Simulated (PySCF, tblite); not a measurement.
# C6H8: protonation, part 2 of 3

tblite 0.8.0 and PySCF 2.14.0. Atoms count from 0.

### 6 Geometry optimisation with GFN2-xTB

This step treats C6H9+, `CC=C=C[CH+]C`.

Job settings and geometry (Å):

```
{"job": {"kind": "relax", "xc": "GFN2-xTB", "basis": "xTB"}, "charge": 1, "multiplicity": 1}
C      2.818300     0.188500     0.557000
C      1.948600    -0.551800    -0.439000
C      0.658300    -0.500100    -0.493500
C     -0.631200    -0.409600    -0.591700
C     -1.950500    -0.353900    -0.633900
C     -2.823800     0.495000     0.223800
H      3.392300    -0.491200     1.176200
H      3.537700     0.850000     0.043400
H      2.198100     0.816200     1.221000
H      2.474600    -1.223400    -1.114800
H     -2.460400    -0.959300    -1.416600
H     -2.225500     1.056500     0.960700
H     -3.412400     1.212900    -0.351600
H     -3.531500    -0.126700     0.774600
H      0.540600    -1.292400     0.172900
```

The program printed:

```text
step      E/eV     max force
  0    -458.01622    5.833
  1    -458.23661    6.403
  2    -458.42133    4.201
  3    -458.54529    2.218
  4    -458.62740    0.968
  5    -458.75283    0.822
  6    -458.78195    0.489
  7    -458.79488    0.383
  8    -458.81044    0.464
  9    -458.82311    0.465
 10    -458.83846    0.388
 11    -458.85283    0.329
 12    -458.86877    0.380
 13    -458.88474    0.359
 14    -458.89762    0.283
 15    -458.90705    0.245
 16    -458.91395    0.188
 17    -458.91877    0.212
 18    -458.92324    0.180
 19    -458.92755    0.218
 20    -458.93120    0.187
 21    -458.93378    0.114
 22    -458.93572    0.121
 23    -458.93756    0.122
 24    -458.93963    0.123
 25    -458.94237    0.178
 26    -458.94660    0.215
 27    -458.95417    0.300
 28    -458.97004    0.487
 29    -458.99265    1.170
 30    -459.04700    0.920
 31    -459.14597    0.720
 32    -458.98292    3.412
 33    -459.18883    1.794
 34    -459.13630    2.925
 35    -459.25294    0.454
 36    -459.27439    0.501
 37    -459.30396    0.662
 38    -459.35136    0.405
 39    -459.37009    0.379
 40    -459.41249    0.455
 41    -459.44208    0.416
 42    -459.46900    0.372
 43    -459.48681    0.323
 44    -459.50682    0.342
 45    -459.52966    0.404
 46    -459.55225    0.398
 47    -459.56857    0.284
 48    -459.57788    0.267
 49    -459.58651    0.263
 50    -459.59621    0.259
 51    -459.61220    0.333
 52    -459.62174    0.268
 53    -459.63073    0.316
 54    -459.63889    0.327
 55    -459.65101    0.479
 56    -459.67116    0.710
 57    -459.69956    0.785
 58    -459.72517    0.432
 59    -459.74064    0.497
 60    -459.75620    0.645
 61    -459.76835    0.496
 62    -459.80185    0.380
 63    -459.81443    0.487
 64    -459.82091    0.412
 65    -459.82556    0.233
 66    -459.82844    0.156
 67    -459.83151    0.179
 68    -459.83635    0.245
 69    -459.83879    0.143
 70    -459.84097    0.135
 71    -459.84267    0.149
 72    -459.84464    0.152
 73    -459.84687    0.122
 74    -459.84905    0.135
 75    -459.85039    0.112
 76    -459.85149    0.090
 77    -459.85256    0.103
 78    -459.85405    0.160
 79    -459.85605    0.192
 80    -459.85832    0.182
 81    -459.86029    0.132
 82    -459.86193    0.112
 83    -459.86387    0.135
 84    -459.86664    0.171
 85    -459.87208    0.189
 86    -459.87629    0.188
 87    -459.88053    0.192
 88    -459.88274    0.248
 89    -459.88683    0.184
 90    -459.89018    0.156
 91    -459.89386    0.095
 92    -459.89578    0.112
 93    -459.89696    0.091
 94    -459.89767    0.078
 95    -459.89851    0.079
 96    -459.89991    0.088
 97    -459.90054    0.063
 98    -459.90097    0.055
 99    -459.90120    0.045
100    -459.90141    0.042
101    -459.90160    0.030
102    -459.90178    0.035
103    -459.90197    0.040
104    -459.90217    0.040
105    -459.90249    0.043
106    -459.90292    0.057
107    -459.90342    0.057
108    -459.90389    0.054
109    -459.90422    0.042
110    -459.90445    0.033
111    -459.90460    0.031
112    -459.90472    0.032
113    -459.90487    0.041
114    -459.90508    0.044
115    -459.90535    0.042
116    -459.90571    0.064
117    -459.90610    0.065
118    -459.90649    0.048
119    -459.90679    0.049
120    -459.90712    0.050
121    -459.90744    0.041
122    -459.90789    0.035
123    -459.90807    0.036
124    -459.90834    0.033
125    -459.90849    0.034
126    -459.90862    0.032
127    -459.90869    0.021
128    -459.90875    0.023
129    -459.90881    0.021
130    -459.90885    0.018
131    -459.90889    0.014
132    -459.90892    0.014
133    -459.90895    0.015
134    -459.90901    0.019
135    -459.90911    0.030
136    -459.90923    0.029
137    -459.90934    0.020
138    -459.90940    0.017
139    -459.90943    0.013
140    -459.90946    0.010
```

Along the way: (not every step is listed)

```
step  energy from step 0 (eV)  largest force (eV/Å)
   0                   0.0000                5.8334
   1                  -0.2204                6.4026
   2                  -0.4051                4.2007
   3                  -0.5291                2.2177
   4                  -0.6112                0.9678
   5                  -0.7366                0.8220
   6                  -0.7657                0.4889
   7                  -0.7787                0.3825
   8                  -0.7942                0.4644
  20                  -0.9150                0.1871
  32                  -0.9667                3.4118
  44                  -1.4906                0.3422
  56                  -1.6549                0.7103
  68                  -1.8201                0.2454
  80                  -1.8421                0.1823
  92                  -1.8796                0.1116
 104                  -1.8860                0.0401
 116                  -1.8895                0.0637
 128                  -1.8925                0.0233
 135                  -1.8929                0.0302
 136                  -1.8930                0.0288
 137                  -1.8931                0.0201
 138                  -1.8932                0.0169
 139                  -1.8932                0.0130
 140                  -1.8932                0.0100
```

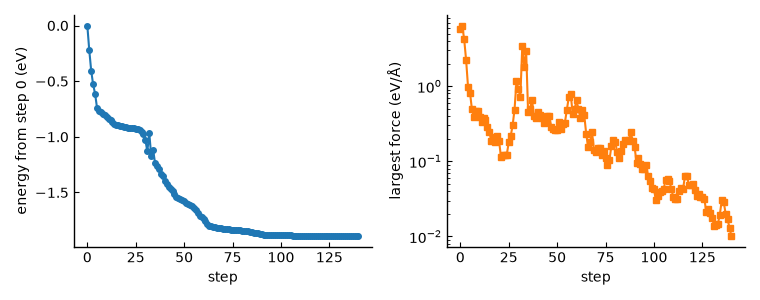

Energy and largest force along the relaxation.

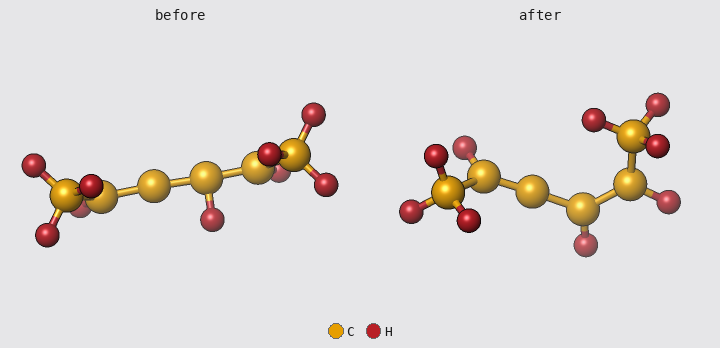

Before and after, at one scale.

Distances of close pairs at the start and the end, largest changes first:

```
  bond  before (Å)  after (Å)  change (Å)
 C1–C2       1.292      1.380      +0.087
 C0–C1       1.515      1.449      -0.067
 C2–C3       1.296      1.354      +0.058
 C3–C4       1.321      1.275      -0.046
C2–H14       1.042      1.085      +0.043
C4–H10       1.113      1.090      -0.023
 C0–H8       1.104      1.087      -0.017
C5–H11       1.103      1.085      -0.017
```

The next job starts from the end point, and lists it.

### 7 Infrared spectrum with GFN2-xTB

Job settings and geometry (Å):

```
{"job": {"kind": "ir", "xc": "GFN2-xTB", "basis": "xTB"}, "charge": 1, "multiplicity": 1}
C      2.234412     0.512899     0.126307
C      1.904761    -0.892752     0.008267
C      0.652470    -1.415260    -0.240402
C     -0.454613    -0.652994    -0.405846
C     -1.525648     0.017819    -0.576176
C     -2.526126     0.483898     0.434967
H      2.702394     0.692672     1.100259
H      3.028910     0.760266    -0.585966
H      1.383652     1.175210    -0.011037
H      2.720099    -1.596954     0.133344
H     -1.768813     0.307612    -1.598509
H     -2.240052     0.187951     1.439379
H     -2.614160     1.567252     0.379555
H     -3.496560     0.054186     0.192658
H      0.532493    -2.491041    -0.308192
```

The program printed:

```text
mode    cm-1     km/mol
  1      80.3      1.18
  2     109.8      2.52
  3     127.4      4.88
  4     166.8      5.27
  5     187.9      3.73
  6     275.2      6.81
  7     343.8      8.20
  8     530.4     17.78
  9     610.9      1.62
 10     686.7     28.55
 11     773.1     35.46
 12     876.2      7.78
 13     906.8      4.11
 14     941.2     21.27
 15     964.8     72.77
 16     978.8      9.38
 17    1004.9      1.75
 18    1088.3      2.51
 19    1112.8     21.95
 20    1168.9     11.09
 21    1234.2     33.29
 22    1309.1    357.26
 23    1343.4     49.58
 24    1367.6     22.58
 25    1370.1     13.17
 26    1416.9    179.87
 27    1431.1     16.04
 28    1442.2     11.45
 29    1523.1    343.27
 30    1993.6    501.86
 31    2930.7     18.01
 32    2941.5     70.52
 33    2971.2     48.29
 34    3027.8      0.69
 35    3033.2      5.23
 36    3036.8      2.34
 37    3047.0     10.69
 38    3065.2      1.14
 39    3074.0      1.00
ZPE 325.945  H(298)-E 349.434  G(298)-E 242.713 kJ/mol  S 357.95 J/(mol K)
```

The strongest bands and the atoms that carry them (share of the mass-weighted mode):

```
cm⁻¹  km/mol                                atoms
 965    72.8   C0 20 %, H7 14 %, H6 12 %, C2 10 %
1309   357.3            H7 41 %, H6 41 %, C0 11 %
1343    49.6  C1 19 %, H9 17 %, H14 14 %, C2 13 %
1417   179.9   H8 23 %, C2 19 %, H7 14 %, H6 14 %
1523   343.3                     C1 44 %, C2 31 %
1994   501.9                     C3 64 %, C4 28 %
2942    70.5                             H10 93 %
2971    48.3                     H7 49 %, H6 46 %
```

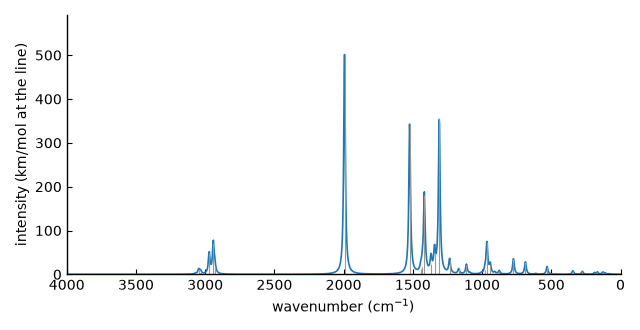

The infrared spectrum from these modes, unscaled. Lines are broadened to a width of 14 cm⁻¹ (Lorentzian).

### 8 Optimising the geometry at PBE0-D3(BJ)/def2-SVP

This step treats C₆H₉+, `CC=C=C[CH+]C`.

Settings changed since step 7:

```diff
@@ -1,2 +1,2 @@
-{"job": {"kind": "ir", "xc": "GFN2-xTB", "basis": "xTB"}, "charge": 1, "multiplicity": 1}
+{"job": {"xc": "PBE0", "basis": "def2-SVP", "d3": "d3bj", "grid": 1, "kind": "geom"}, "charge": 1, "multiplicity": 1}
 C      2.234412     0.512899     0.126307
```

The program printed:

```text
step   0  E = -233.25845119  max force = 0.016833
step   1  E = -233.26050510  max force = 0.003328
step   2  E = -233.26054935  max force = 0.000196
step   3  E = -233.26055126  max force = 0.000076
optimisation converged
```

Wall time 33 s (1 thread of Arm Neoverse N1, shared host); peak memory 0.55 GiB.

Step by step:

```
step  energy from step 0 (eV)  largest force component (eV/Å)
   0                   0.0000                          0.8656
   1                  -0.0559                          0.1711
   2                  -0.0571                          0.0101
   3                  -0.0571                          0.0039
```

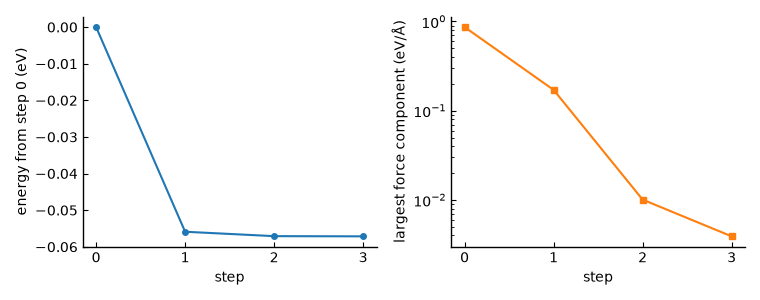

Energy and force, step by step.

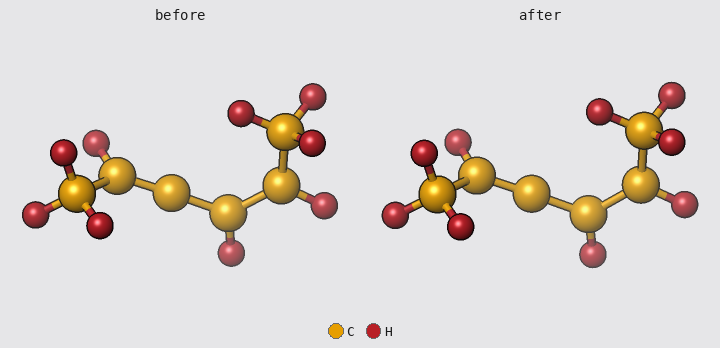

The geometry before (left) and after (right).

Close pairs (by a distance rule), those that changed most:

```
  bond  before (Å)  after (Å)  change (Å)
C4–H10       1.090      1.105      +0.015
 C3–C4       1.275      1.290      +0.015
 C1–H9       1.085      1.099      +0.014
C5–H13       1.089      1.100      +0.012
 C0–H6       1.095      1.107      +0.012
C5–H12       1.088      1.100      +0.012
 C0–H7       1.095      1.107      +0.012
C2–H14       1.085      1.096      +0.012
```

The end geometry stands in the next job.

```
                         at the end point                value
  point group (found at 0.08 Å tolerance)                   C1
rotational constants (GHz, main isotopes)  7.837, 1.774, 1.561
```

### 9 Single point (C6H9+, CC=C=C[CH+]C): M06-2X/def2-TZVP

Geometry: PBE0-D3(BJ)/def2-SVP.

Job settings and geometry (Å):

```
{"job": {"kind": "sp", "xc": "M06-2X", "basis": "def2-TZVP", "grid": 3}, "charge": 1, "multiplicity": 1}
C      2.214721     0.541222     0.114326
C      1.894745    -0.875120     0.003794
C      0.650955    -1.444596    -0.239948
C     -0.459190    -0.672511    -0.403737
C     -1.532808     0.019943    -0.580861
C     -2.521449     0.474600     0.453554
H      2.697806     0.716561     1.094954
H      3.013835     0.779703    -0.613664
H      1.360383     1.215179    -0.018571
H      2.730475    -1.577769     0.127770
H     -1.722695     0.291651    -1.635475
H     -2.234628     0.164275     1.464986
H     -2.607522     1.570487     0.413367
H     -3.507310     0.051778     0.208103
H      0.557657    -2.535071    -0.299425
```

The program printed:

```text
coarse grid: 53328 points
cycle   1  E = -233.6361014868  dE =  1.137e+00  |g| = 3.326e-01  |ddm| = 2.848e+00
cycle   2  E = -233.6481719041  dE = -1.207e-02  |g| = 2.945e-01  |ddm| = 8.576e-01
cycle   3  E = -233.6688343170  dE = -2.066e-02  |g| = 8.129e-02  |ddm| = 2.636e-01
cycle   4  E = -233.6702600853  dE = -1.426e-03  |g| = 3.682e-02  |ddm| = 9.645e-02
cycle   5  E = -233.6705698612  dE = -3.098e-04  |g| = 5.721e-03  |ddm| = 2.738e-02
cycle   6  E = -233.6705782449  dE = -8.384e-06  |g| = 3.471e-03  |ddm| = 8.207e-03
cycle   7  E = -233.6705817155  dE = -3.471e-06  |g| = 7.626e-04  |ddm| = 3.412e-03
final grid: 172984 points
cycle   8  E = -233.6717409471  dE = -8.286e-06  |g| = 1.338e-03  |ddm| = 1.960e-02
cycle   9  E = -233.6717409893  dE = -4.219e-08  |g| = 1.340e-03  |ddm| = 2.249e-03
cycle  10  E = -233.6717414323  dE = -4.430e-07  |g| = 1.830e-04  |ddm| = 1.024e-03
cycle  11  E = -233.6717414405  dE = -8.243e-09  |g| = 1.071e-04  |ddm| = 2.619e-04
cycle  12  E = -233.6717414435  dE = -2.973e-09  |g| = 1.607e-05  |ddm| = 9.349e-05
converged SCF energy = -233.6717414435
```

Run time: 43 s. Hardware: 1 thread of Arm Neoverse N1, shared host; peak memory 0.71 GiB.

### 10 Single point (C₆H₈): M06-2X/def2-TZVP in benzonitrile

Geometry: PBE0-D3(BJ)/def2-SVP.

Job settings and geometry (Å):

```
{"job": {"kind": "sp", "xc": "M06-2X", "basis": "def2-TZVP", "grid": 3, "solvent": "benzonitrile"}, "charge": 0, "multiplicity": 1}
C      2.802053     0.194568     0.562266
C      1.959369    -0.560446    -0.415935
C      0.640865    -0.492458    -0.496710
C     -0.628720    -0.424210    -0.571115
C     -1.947311    -0.350073    -0.645272
C     -2.812822     0.496686     0.232601
H      3.391878    -0.497017     1.187237
H      3.526284     0.841008     0.038347
H      2.189098     0.823040     1.222244
H      2.483917    -1.220708    -1.120115
H     -2.453510    -0.955361    -1.409713
H     -2.217064     1.063238     0.960861
H     -3.401210     1.210592    -0.368180
H     -3.538879    -0.124753     0.783501
```

The program printed:

```text
final grid: 163176 points
cycle   1  E = -233.3375833817  dE = -5.484e-04  |g| = 2.229e-02  |ddm| = 2.200e-01
cycle   2  E = -233.3375640079  dE =  1.937e-05  |g| = 2.575e-02  |ddm| = 5.434e-02
cycle   3  E = -233.3377339909  dE = -1.700e-04  |g| = 2.967e-03  |ddm| = 2.359e-02
cycle   4  E = -233.3377363716  dE = -2.381e-06  |g| = 8.268e-04  |ddm| = 8.486e-03
cycle   5  E = -233.3377367087  dE = -3.371e-07  |g| = 1.257e-04  |ddm| = 5.131e-03
cycle   6  E = -233.3377367143  dE = -5.652e-09  |g| = 2.030e-05  |ddm| = 6.023e-04
converged SCF energy = -233.3377367143
```

Wall time 30 s (1 thread of Arm Neoverse N1, shared host); peak memory 0.81 GiB.

### 11 Single point (C₆H₉+, CC=C=C[CH+]C): M06-2X/def2-TZVP in benzonitrile

Geometry: PBE0-D3(BJ)/def2-SVP.

Job settings and geometry (Å):

```
{"job": {"kind": "sp", "xc": "M06-2X", "basis": "def2-TZVP", "grid": 3, "solvent": "benzonitrile"}, "charge": 1, "multiplicity": 1}
C      2.214721     0.541222     0.114326
C      1.894745    -0.875120     0.003794
C      0.650955    -1.444596    -0.239948
C     -0.459190    -0.672511    -0.403737
C     -1.532808     0.019943    -0.580861
C     -2.521449     0.474600     0.453554
H      2.697806     0.716561     1.094954
H      3.013835     0.779703    -0.613664
H      1.360383     1.215179    -0.018571
H      2.730475    -1.577769     0.127770
H     -1.722695     0.291651    -1.635475
H     -2.234628     0.164275     1.464986
H     -2.607522     1.570487     0.413367
H     -3.507310     0.051778     0.208103
H      0.557657    -2.535071    -0.299425
```

The program printed:

```text
final grid: 172984 points
cycle   1  E = -233.7533506599  dE = -4.776e-04  |g| = 1.285e-02  |ddm| = 3.098e-01
cycle   2  E = -233.7533736644  dE = -2.300e-05  |g| = 1.099e-02  |ddm| = 3.866e-02
cycle   3  E = -233.7534064416  dE = -3.278e-05  |g| = 2.354e-03  |ddm| = 1.036e-02
cycle   4  E = -233.7534082518  dE = -1.810e-06  |g| = 9.544e-04  |ddm| = 4.303e-03
cycle   5  E = -233.7534086029  dE = -3.510e-07  |g| = 3.639e-04  |ddm| = 1.647e-03
cycle   6  E = -233.7534086593  dE = -5.640e-08  |g| = 1.904e-04  |ddm| = 4.998e-04
cycle   7  E = -233.7534086715  dE = -1.225e-08  |g| = 4.234e-05  |ddm| = 2.322e-04
cycle   8  E = -233.7534086728  dE = -1.279e-09  |g| = 2.163e-05  |ddm| = 1.328e-04
converged SCF energy = -233.7534086728
```

Run time: 44 s. Hardware: 1 thread of Arm Neoverse N1, shared host; peak memory 0.83 GiB.

(Part 2 of 3 ends here.)
